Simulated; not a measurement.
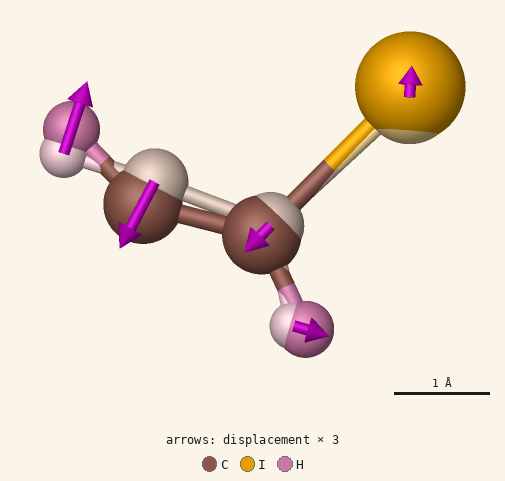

A relaxation of C$_{2}$H$_{2}$I (multiplicity 2) (coarse preliminary run). The starting structure is drawn faded, the final one solid; purple arrows show the displacements, 3 times their true length. The two geometries are superimposed by the best rigid fit.

Style: ball-and-stick. Shown face on.

The start comes from a force field.

All numbers below come from UKS PBE-D4/def2-SVP. (force threshold 0.03 eV/Å; at most 200 steps)

**What happened in the run?**

The largest moves after the best rigid fit, 0.27 Å, are those of C and H atoms. By element the largest moves are H 0.27 Å, C 0.26 Å, I 0.11 Å. Some distances before and after: C–I 1.994 → 2.209 Å, C–H 1.006 → 1.092 Å, C–H 1.085 → 1.100 Å, C–C 1.307 → 1.295 Å. Bond angles that change, for instance: C–C–H 176.6° → 148.2°, I–C–H 119.4° → 109.9°, C–C–H 123.9° → 129.4°. Over 8 accepted moves (9 points after the start) the energy falls by 57.5 kJ/mol. Largest force component: 3.3 eV/Å at the start, 0.011 eV/Å at the end. The line search rejected the trial step at point 6 of the run, counted from 0.

Timing: a run of the calculation behind this (5 atoms in its input) took 8 s of wall time on 2 threads (processor not recorded). The program was a development build.
